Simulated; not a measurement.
# CCH3 on Mg(0001), hcp start, 2x2 cell: photoemission fingerprints, part 2 of 5

What would XPS and UPS show for CCH3 on Mg(0001), hcp start, 2x2 cell?

DFT, PBE, plane-wave PAW, default files, scalar-relativistic.

So far, work function, upper face (eV): step 2 (the clean face) 3.76.

### Step 3. Relaxation

System of this step: Mg16H3C2. The cell holds 21 atoms: 3 H, 2 C and 16 Mg. Cell: a = 6.380 Å, b = 6.380 Å, c = 25.815 Å, α = 90.0°, β = 90.0°, γ = 60.0°. It derives from Mg. How the cell was made: adsorbate; added: CCH3; site: hcp; coverage 0.25 monolayer; cell: 2x2; on one face. Regions: ad, 5 atoms (3 H and 2 C); L1, 4 atoms (4 Mg); L2, 4 atoms (4 Mg); L3, 4 atoms (4 Mg); rest, 4 atoms (4 Mg). Vacuum lies along c.

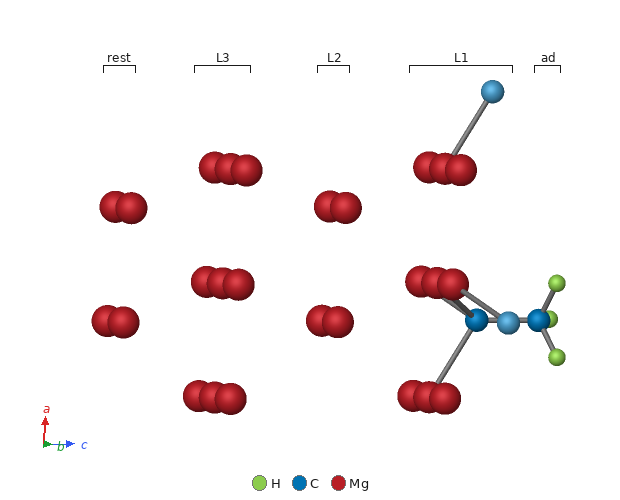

The cell of this step (hydrogen green, carbon blue, magnesium red). Some periodic images of atoms are drawn too.

Levels and vacuum steps follow bond lengths, so the atoms are relaxed first. 8 atoms are held to stand for the bulk. A dipole correction cancels the field between unlike faces.

Input file input.yaml:

```yaml
crystal:
  lattice:
    - [6.38, 0.0, 0.0]
    - [3.19, 5.5252420761, 0.0]
    - [0.0, 0.0, 25.815]
  atoms:
    - { symbol: H, position: [0.495752717, 0.333333333, 0.709471238] }
    - { symbol: H, position: [0.173856974, 0.494412249, 0.709471238] }
    - { symbol: H, position: [0.336975105, 0.172254418, 0.709471238] }
    - { symbol: C, position: [0.33343265, 0.333333333, 0.694751114] }
    - { symbol: C, position: [0.334919778, 0.333333333, 0.636645361] }
    - { symbol: Mg, position: [0.0, 0.0, 0.592097618] }
    - { symbol: Mg, position: [0.5, 0.0, 0.592097618] }
    - { symbol: Mg, position: [0.0, 0.5, 0.592097618] }
    - { symbol: Mg, position: [0.5, 0.5, 0.592097618] }
    - { symbol: Mg, position: [0.833333333, 0.333333333, 0.491574666] }
    - { symbol: Mg, position: [0.333333333, 0.333333333, 0.491574666] }
    - { symbol: Mg, position: [0.833333333, 0.833333333, 0.491574666] }
    - { symbol: Mg, position: [0.333333333, 0.833333333, 0.491574666] }
    - { symbol: Mg, position: [0.0, 0.0, 0.391051714] }
    - { symbol: Mg, position: [0.5, 0.0, 0.391051714] }
    - { symbol: Mg, position: [0.0, 0.5, 0.391051714] }
    - { symbol: Mg, position: [0.5, 0.5, 0.391051714] }
    - { symbol: Mg, position: [0.833333333, 0.333333333, 0.290528762] }
    - { symbol: Mg, position: [0.333333333, 0.333333333, 0.290528762] }
    - { symbol: Mg, position: [0.833333333, 0.833333333, 0.290528762] }
    - { symbol: Mg, position: [0.333333333, 0.833333333, 0.290528762] }
kpoints:
  mp_grid: { grid: [6, 6, 1] }
scf:
  occupations: { method: fermi_dirac, width: 0.05 }
  n_extra_bands: 16
hamiltonian:
  xc: pbe
  pseudopotentials: { kind: paw }
output:
  forces: true
  write_potential: true
  volumetric_format: []
efield:
  axis: 3
  dipole_correction: true
relax:
  f_tol: 0.03
  max_steps: 45
  constraints: [{ sites: [13, 14, 15, 16, 17, 18, 19, 20] }]
```

On the command line:

```
$ dft run input.yaml --threads 8 --pin off --max-ram 20480MiB --backend cpu --events-out ev --progress --plain --runs-dir out
```

Numbers of over 12 decimals in the logs are rounded to 6 here.

The log of the run:

```text
[...]
Crystal: 21 atoms, lattice volume = 910.006 Å³
Basis set: ecut = 420 eV, 17871 PW (Γ), exchange–correlation on 90×90×360 points (8 copies of the dense FFT grid, shifted against one another)
Bands: 102, of which v1, the nominal top of the filled ones, is band 86 counted from 1 (85 counted from 0)
Symmetry: 1 space group operations
[...]
k-points: 20 of 36 (time reversal used)
[...]
SCF iter   1: F=—  HF=-31326.642167 eV  |F-HF|=—  |Δ(HF+E_count)|=         —  Δρ=2.96e-3  dr2=8.32e-1  ethr=1.77e-3  p=0.021 e·Å  D=4.20e-3 V/Å  ΔV_dip=-0.11 eV  dr2_dipole=3.90e-1  V_vac-E_F(+/−)=3.79/3.90 eV  ⟨swp⟩=13.3  Hψ=10842  notcnv=0  defer=22
[...]
SCF iter   6: F=-31326.609434 eV  HF=-31326.609433 eV  |F-HF|=9.91e-7  |Δ(HF+E_count)|=   6.60e-6  Δρ=7.61e-6  dr2=1.05e-6  ethr=1.32e-8  p=-0.002 e·Å  D=-3.63e-4 V/Å  ΔV_dip=0.01 eV  dr2_dipole=4.98e-8  V_vac-E_F(+/−)=3.78/3.77 eV  ⟨swp⟩=11.6  Hψ=16823  notcnv=0
SCF 1 converged in 6 iterations: F = -31326.609434 eV  dr2 = 1.05e-6
[...]
relax step   1: F+E_penalty+E_count = -31326.60943405 eV  Δ(F+E_penalty+E_count) = +0.000e0 eV  max|allowed force component| = 8.627e-1 eV/Å  Δτ_max = 0.0000 Å  (6 SCF iters, dr2 threshold 2.25e-5 eV, accepted)
[...]
SCF iter   6: F=-31326.678162 eV  HF=-31326.678165 eV  |F-HF|=2.77e-6  |Δ(HF+E_count)|=   1.43e-5  Δρ=1.07e-5  dr2=4.34e-6  ethr=1.65e-8  p=-0.009 e·Å  D=-1.88e-3 V/Å  ΔV_dip=0.05 eV  dr2_dipole=4.05e-7  V_vac-E_F(+/−)=3.80/3.75 eV  ⟨swp⟩=12.1  Hψ=17052  notcnv=0
SCF 2 converged in 6 iterations: F = -31326.678162 eV  dr2 = 4.34e-6
relax step   2: F+E_penalty+E_count = -31326.67816226 eV  Δ(F+E_penalty+E_count) = -6.873e-2 eV  max|allowed force component| = 2.302e-1 eV/Å  Δτ_max = 0.1569 Å  (6 SCF iters, dr2 threshold 4.65e-5 eV, accepted)
SCF iter   1: F=—  HF=-31326.685340 eV  |F-HF|=—  |Δ(HF+E_count)|=         —  Δρ=1.48e-3  dr2=1.09e-2  ethr=1.12e-4  p=-0.009 e·Å  D=-1.88e-3 V/Å  ΔV_dip=0.05 eV  dr2_dipole=2.12e-4  V_vac-E_F(+/−)=3.80/3.75 eV  ⟨swp⟩=3.0  Hψ=3424  notcnv=0  defer=121
[...]
SCF iter   5: F=-31326.684215 eV  HF=-31326.684214 eV  |F-HF|=8.26e-8  |Δ(HF+E_count)|=   3.70e-6  Δρ=8.05e-6  dr2=9.80e-7  ethr=1.94e-9  p=-0.012 e·Å  D=-2.42e-3 V/Å  ΔV_dip=0.06 eV  dr2_dipole=5.36e-8  V_vac-E_F(+/−)=3.81/3.75 eV  ⟨swp⟩=10.2  Hψ=14313  notcnv=0
SCF 3 converged in 5 iterations: F = -31326.684215 eV  dr2 = 9.80e-7
relax step   3: F+E_penalty+E_count = -31326.68421450 eV  Δ(F+E_penalty+E_count) = -6.052e-3 eV  max|allowed force component| = 6.003e-2 eV/Å  Δτ_max = 0.0423 Å  (5 SCF iters, dr2 threshold 3.31e-6 eV, accepted)
[... from here on, the SCF cycles and remarks between the steps are left out ...]
relax step   4: F+E_penalty+E_count = -31326.68596293 eV  Δ(F+E_penalty+E_count) = -1.748e-3 eV  max|allowed force component| = 2.005e-2 eV/Å  Δτ_max = 0.0731 Å  (6 SCF iters, accepted)
relax step   5: F+E_penalty+E_count = -31326.68593092 eV  Δ(F+E_penalty+E_count) = +3.201e-5 eV  max|allowed force component| = 1.424e-1 eV/Å  Δτ_max = 0.0922 Å  (7 SCF iters, rejected (line search))
relax step   6: F+E_penalty+E_count = -31326.68675592 eV  Δ(F+E_penalty+E_count) = -7.930e-4 eV  max|allowed force component| = 2.512e-2 eV/Å  Δτ_max = 0.0443 Å  (6 SCF iters, accepted)
relax step   7: F+E_penalty+E_count = -31326.68683274 eV  Δ(F+E_penalty+E_count) = -7.682e-5 eV  max|allowed force component| = 1.479e-1 eV/Å  Δτ_max = 0.0976 Å  (7 SCF iters, accepted)
relax step   8: F+E_penalty+E_count = -31326.68817999 eV  Δ(F+E_penalty+E_count) = -1.347e-3 eV  max|allowed force component| = 4.954e-2 eV/Å  Δτ_max = 0.0116 Å  (4 SCF iters, dr2 threshold 2.19e-5 eV, accepted)
relax step   9: F+E_penalty+E_count = -31326.68875278 eV  Δ(F+E_penalty+E_count) = -5.728e-4 eV  max|allowed force component| = 8.385e-3 eV/Å  Δτ_max = 0.0374 Å  (5 SCF iters, accepted)
relax step  10: F+E_penalty+E_count = -31326.68863663 eV  Δ(F+E_penalty+E_count) = +1.161e-4 eV  max|allowed force component| = 1.336e-1 eV/Å  Δτ_max = 0.1095 Å  (7 SCF iters, rejected (line search))
SCF iter   1: F=—  HF=-31326.690122 eV  |F-HF|=—  |Δ(HF+E_count)|=         —  Δρ=1.97e-3  dr2=1.26e-2  ethr=7.36e-5  p=-0.018 e·Å  D=-3.55e-3 V/Å  ΔV_dip=0.09 eV  dr2_dipole=1.99e-5  V_vac-E_F(+/−)=3.84/3.75 eV  ⟨swp⟩=3.0  Hψ=3482  notcnv=0  defer=121
[...]
SCF iter   6: F=-31326.689237 eV  HF=-31326.689237 eV  |F-HF|=3.53e-9  |Δ(HF+E_count)|=   1.02e-8  Δρ=4.92e-7  dr2=2.68e-9  ethr=5.85e-11  p=-0.016 e·Å  D=-3.26e-3 V/Å  ΔV_dip=0.08 eV  dr2_dipole=7.61e-13  V_vac-E_F(+/−)=3.84/3.75 eV  ⟨swp⟩=10.0  Hψ=12210  notcnv=0
SCF 11 converged in 6 iterations: F = -31326.689237 eV  dr2 = 2.68e-9
relax step  11: F+E_penalty+E_count = -31326.68923728 eV  Δ(F+E_penalty+E_count) = -4.845e-4 eV  max|allowed force component| = 2.605e-2 eV/Å  Δτ_max = 0.0534 Å  (6 SCF iters, accepted)
NSCF: frozen V_eff on 20 k-points
[...]
SCF converged after 6 iterations
Free energy (F): -31326.689237 eV
[...]
Internal energy: -31326.624017 eV  (E = F + TS)
E sigma→0 (E₀):  -31326.656627 eV
Entropy (-TS):   -0.065220 eV (-3.106 meV/atom)
Fermi energy:    0.287969 eV
Dipole field:    D = -0.003261 V/Å  (p = -0.016400 e·Å, saw-weighted, corrected)
Work function:   Φ+ = 3.8350 eV   Φ− = 3.7507 eV
[...]
--- Forces (eV/Å), atoms counted from 1 ---
  atom   1  H     -0.02604543     0.00674554    -0.00705594
  atom   2  H      0.00710545    -0.02573425    -0.00702895
  atom   3  H      0.01875548     0.01919788    -0.00724916
  atom   4  C      0.00046037    -0.00020337     0.02144756
  atom   5  C     -0.00120752     0.00009270    -0.00332332
  atom   6  Mg     0.00002137    -0.00000799    -0.00035833
  atom   7  Mg     0.00007472     0.00107224     0.00133087
  atom   8  Mg     0.00143513    -0.00071897     0.00150493
  atom   9  Mg    -0.00055714    -0.00048197     0.00120222
  atom  10  Mg     0.00002176    -0.00000037    -0.00003835
  atom  11  Mg     0.00000835    -0.00000080    -0.00016633
  atom  12  Mg    -0.00001239     0.00002083    -0.00004647
  atom  13  Mg    -0.00001629    -0.00001574    -0.00004737
  atom  14  Mg    -0.00003548     0.00000909     0.12341668
  atom  15  Mg     0.00032403    -0.05255898     0.01431736
  atom  16  Mg    -0.04569150     0.02601487     0.01432739
  atom  17  Mg     0.04535456     0.02656921     0.01429872
  atom  18  Mg     0.00009335    -0.00767779    -0.04409079
  atom  19  Mg    -0.00000120    -0.00000025    -0.03430814
  atom  20  Mg     0.00659948     0.00392922    -0.04408814
  atom  21  Mg    -0.00669797     0.00375184    -0.04409114
  max |Σ_I F_I| component: 4.67e-5 eV/Å
--- Band table (eV; the first three rows and the last of 20) ---
  k-point 0: bands = [... 82 lower, -0.7135, -0.7135, -0.6152, -0.3798, -0.3796, 0.0765, 0.5966, 0.6566, ... 12 higher]
  k-point 1: bands = [... 82 lower, -0.5570, -0.4521, -0.2643, -0.1124, 0.0360, 0.4833, 0.6395, 0.8085, ... 12 higher]
  k-point 2: bands = [... 82 lower, -0.3765, 0.1362, 0.2007, 0.4154, 0.4758, 0.8679, 1.3696, 1.4330, ... 12 higher]
  k-point 19: bands = [... 82 lower, -0.0504, -0.0163, 0.1499, 0.6889, 0.9687, 1.2486, 1.8859, 1.9377, ... 12 higher]
--- Relaxed structure (11 steps of the walk, 9 accepted, 0 SCFs on fresh bases) ---
  F+E_penalty+E_count = -31326.68923728 eV   max|allowed force component| = 2.605e-2 eV/Å
  atoms:
    - { symbol: H, position: [0.515186, 0.268573, 0.715973] }
    - { symbol: H, position: [0.216289, 0.515180, 0.715969] }
    - { symbol: H, position: [0.268581, 0.216278, 0.715970] }
    - { symbol: C, position: [0.333355, 0.333341, 0.699384] }
    - { symbol: C, position: [0.333390, 0.333334, 0.640378] }
    - { symbol: Mg, position: [-2.8559455208388194e-5, 1.1159444517748896e-5, 0.589878] }
    - { symbol: Mg, position: [0.498255, 0.00430021, 0.595360] }
    - { symbol: Mg, position: [0.00430213, 0.497429, 0.595364] }
    - { symbol: Mg, position: [0.497425, 0.498295, 0.595356] }
    - { symbol: Mg, position: [0.832750, 0.334227, 0.492187] }
    - { symbol: Mg, position: [0.333328, 0.333337, 0.489457] }
    - { symbol: Mg, position: [0.833018, 0.832754, 0.492188] }
    - { symbol: Mg, position: [0.334212, 0.833031, 0.492187] }
    - { symbol: Mg, position: [0.0, 0.0, 0.391051714] }
    - { symbol: Mg, position: [0.500000, 0.0, 0.391051714] }
    - { symbol: Mg, position: [-2.7755575615628914e-17, 0.5, 0.391051714] }
    - { symbol: Mg, position: [0.5, 0.5, 0.391051714] }
    - { symbol: Mg, position: [0.833333, 0.333333333, 0.290528762] }
    - { symbol: Mg, position: [0.333333, 0.333333333, 0.290528762] }
    - { symbol: Mg, position: [0.833333, 0.833333, 0.290528762] }
    - { symbol: Mg, position: [0.333333, 0.833333, 0.290528762] }
```

It took 2.9 min on 8 threads of Arm Neoverse V2, shared host; peak memory 3.9 GiB; 23 min of CPU time.

The steps of the relaxation:

```
step  energy less that of the first step (eV)  largest force component (eV/Å)
   1                                   0.0000                          0.8627
   2                                  -0.0687                          0.2302
   3                                  -0.0748                          0.0600
   4                                  -0.0765                          0.0201
   5                                  -0.0765                          0.1424
   6                                  -0.0773                          0.0251
   7                                  -0.0774                          0.1479
   8                                  -0.0787                          0.0495
   9                                  -0.0793                          0.0084
  10                                  -0.0792                          0.1336
  11                                  -0.0798                          0.0260
```

Relaxation steps 5, 10 were tried and not accepted.

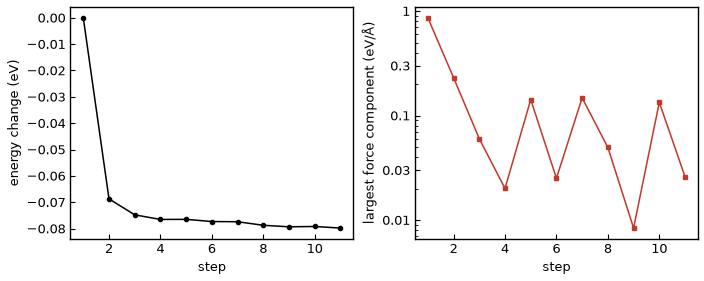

Energy and largest force along the relaxation.

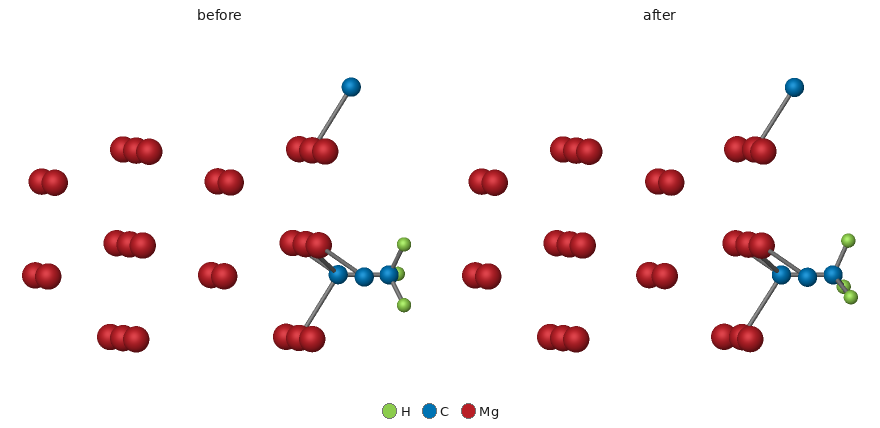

Before and after, at one scale.

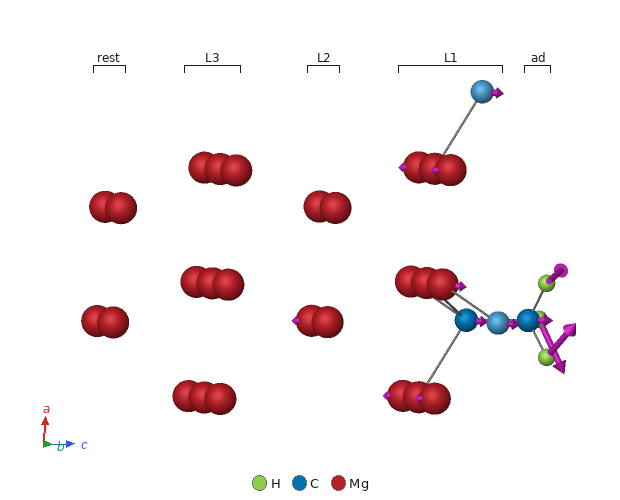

Displacements in the relaxation, exaggerated; the longest in the cell stands for 0.42 Å. Some periodic images of atoms are drawn too.

The atoms that moved most (Å):

```
atom      dx      dy     dz  length
  H3  -0.296   0.243  0.168   0.418
  H1  -0.083  -0.358  0.168   0.404
  H2   0.337   0.115  0.168   0.393
  C4   0.000   0.000  0.120   0.120
  C5  -0.010   0.000  0.096   0.097
 Mg8   0.019  -0.014  0.084   0.088
 Mg7   0.003   0.024  0.084   0.088
 Mg9  -0.022  -0.009  0.084   0.087
```

Final coordinates:

```cif
data_structure
_symmetry_space_group_name_H-M 'P 1'
_symmetry_Int_Tables_number 1
_cell_length_a 6.3800
_cell_length_b 6.3800
_cell_length_c 25.8150
_cell_angle_alpha 90.000
_cell_angle_beta 90.000
_cell_angle_gamma 60.000
_cell_volume 910.01
loop_
_atom_site_label
_atom_site_type_symbol
_atom_site_fract_x
_atom_site_fract_y
_atom_site_fract_z
_atom_site_occupancy
H1 H 0.51519 0.26857 0.71597 1
H2 H 0.21629 0.51518 0.71597 1
H3 H 0.26858 0.21628 0.71597 1
C4 C 0.33335 0.33334 0.69938 1
C5 C 0.33339 0.33333 0.64038 1
Mg6 Mg 0.99997 0.00001 0.58988 1
Mg7 Mg 0.49825 0.00430 0.59536 1
Mg8 Mg 0.00430 0.49743 0.59536 1
Mg9 Mg 0.49743 0.49830 0.59536 1
Mg10 Mg 0.83275 0.33423 0.49219 1
Mg11 Mg 0.33333 0.33334 0.48946 1
Mg12 Mg 0.83302 0.83275 0.49219 1
Mg13 Mg 0.33421 0.83303 0.49219 1
Mg14 Mg 0.00000 0.00000 0.39105 1
Mg15 Mg 0.50000 0.00000 0.39105 1
Mg16 Mg 0.00000 0.50000 0.39105 1
Mg17 Mg 0.50000 0.50000 0.39105 1
Mg18 Mg 0.83333 0.33333 0.29053 1
Mg19 Mg 0.33333 0.33333 0.29053 1
Mg20 Mg 0.83333 0.83333 0.29053 1
Mg21 Mg 0.33333 0.83333 0.29053 1
```

This step gave:

* free energy: -31326.6892 eV
* energy at zero smearing: -31326.6566 eV
* smearing term TS: 0.06522 eV
* Fermi energy: 0.2880 eV
* symmetry operations: 1
* work function, upper face: 3.835 eV
* work function, lower face: 3.751 eV

The relaxation ends 3.8 meV an atom lower, with a largest force component of 0.026 eV/Å on the free atoms. For the work function, upper face, step 2 gave 3.76 eV; this run, with 21 atoms, gives 3.84 eV (+2 %).

[end of part 2 of 5]

[Logs are printed without paths, hosts, clocks, repeated set-up lines and the standing remarks that a program may print on its own settings, such as how far it seeks lower states.]

[Hosts, paths, dates, database ids (printed as entryN), source tags and the programs' standing remarks are cut or masked in the printed files.]

[Maps of the electrostatic potential energy from the program leave out the sawtooth potential of an applied field or a dipole correction, so their vacuum need not be flat; work functions include it.]
